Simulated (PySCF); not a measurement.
## Electronic structure of C6H11BClN in real space

```yaml
atoms:
  - { symbol: C, position_ang: [3.8201, -0.2067, 0.0367] }
  - { symbol: C, position_ang: [2.4709, -0.3972, -0.3993] }
  - { symbol: N, position_ang: [1.3899, -0.5584, -0.7560] }
  - { symbol: B, position_ang: [-0.0073, -0.7234, -1.1795] }
  - { symbol: C, position_ang: [-0.8100, 0.5500, -0.5138] }
  - { symbol: C, position_ang: [-0.9817, 0.4888, 1.0200] }
  - { symbol: C, position_ang: [-2.4450, 0.0681, 0.8229] }
  - { symbol: C, position_ang: [-2.3417, 0.5142, -0.6342] }
  - { symbol: Cl, position_ang: [-3.0676, -0.5773, -1.8307] }
  - { symbol: H, position_ang: [4.2497, -1.1620, 0.3393] }
  - { symbol: H, position_ang: [3.8381, 0.4783, 0.8847] }
  - { symbol: H, position_ang: [4.4150, 0.2128, -0.7748] }
  - { symbol: H, position_ang: [0.0101, -0.6806, -2.3690] }
  - { symbol: H, position_ang: [-0.3520, -1.7763, -0.7459] }
  - { symbol: H, position_ang: [-0.3893, 1.4930, -0.8736] }
  - { symbol: H, position_ang: [-0.3535, -0.2305, 1.5433] }
  - { symbol: H, position_ang: [-0.8873, 1.4610, 1.5045] }
  - { symbol: H, position_ang: [-3.1967, 0.5724, 1.4283] }
  - { symbol: H, position_ang: [-2.5780, -1.0078, 0.9076] }
  - { symbol: H, position_ang: [-2.7888, 1.4922, -0.8233] }
```

Geometry: GFN2-xTB.

All numbers below come from PySCF, PBE0/pcSseg-1, SCF density, gas phase, non-relativistic.

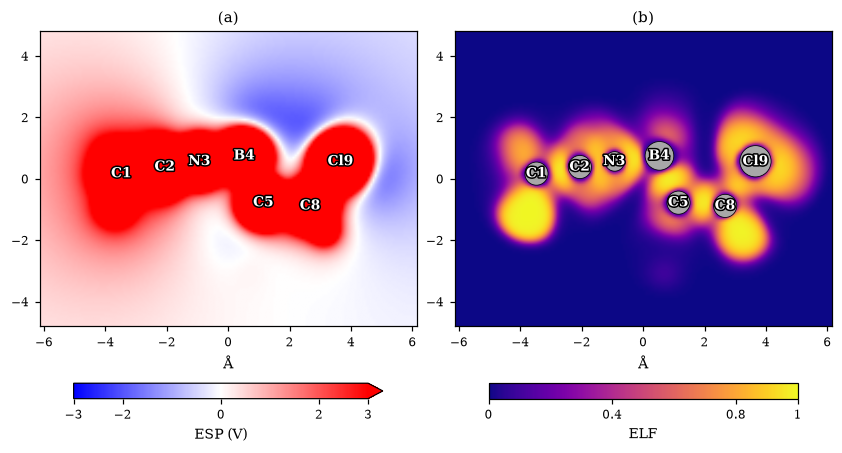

Figure 1. (a) electrostatic potential; (b) ELF on the plane of atoms N3, B4 and C5. Grey discs cover the atomic cores in the ELF map.

Q: Interpret the plot.

A: The plane passes through C, N, B and Cl nuclei.
C–N (1.15 Å): the ELF peaks at about 0.85 between the atoms (a short, multiple covalent bond).
C–C (1.43 Å): the ELF peaks at about 0.95 between the atoms (a covalent bond).
B–N (1.47 Å): the ELF peaks at about 0.95 between the atoms; a shared but strongly polarised pair.
C–B (1.65 Å): the ELF peaks at about 0.95 between the atoms (a covalent bond).
C–Cl (1.77 Å): the ELF peaks at about 0.90 between the atoms; localised, covalent bonding.
The ELF also peaks beside Cl9, away from the bonds: lone-pair regions.
In this plane, outside the dense part of the molecule, the potential is most negative (−1.9 V) near Cl9.

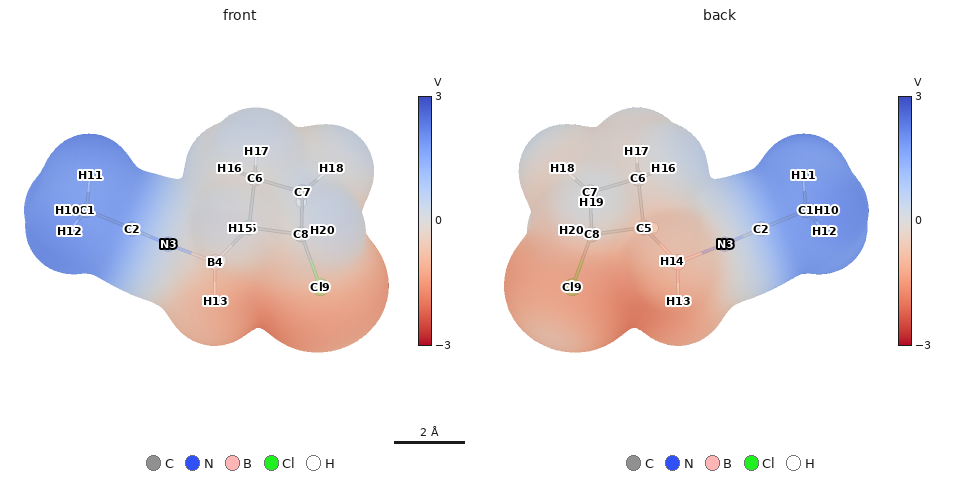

Figure 2. The molecular electrostatic potential painted on the density surface at 0.002 e/bohr³, seen from the front and from behind; red is negative and blue positive.

Q: Where is the surface potential most negative and most positive?

A: The most negative region (about −1.9 V) lies over Cl9, the most positive (about +2.0 V) over H10, H11 and H12.

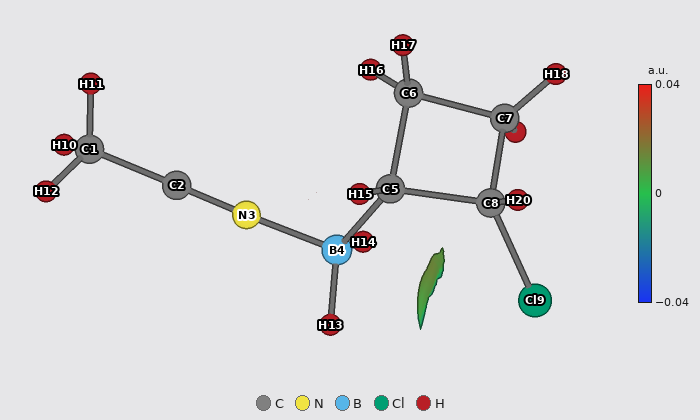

Figure 3. Non-covalent interaction (NCI) plot: the surface where the reduced density gradient is 0.5, for densities under 0.05 a.u., coloured by sign(λ₂)ρ; seen across its widest extent.

Q: Identify the weak interactions.

A: Between B4 on one side and Cl9 on the other: a weak contact, attractive (blue-green) on one side and crowded (olive to red) on the other.

The PBE0/pcSseg-1 NMR shielding run behind this (20 atoms in its input) took 98 s of wall time on one thread of Arm Neoverse N1, with a peak memory of 1 GiB. The host was shared with other jobs, which can slow a run.
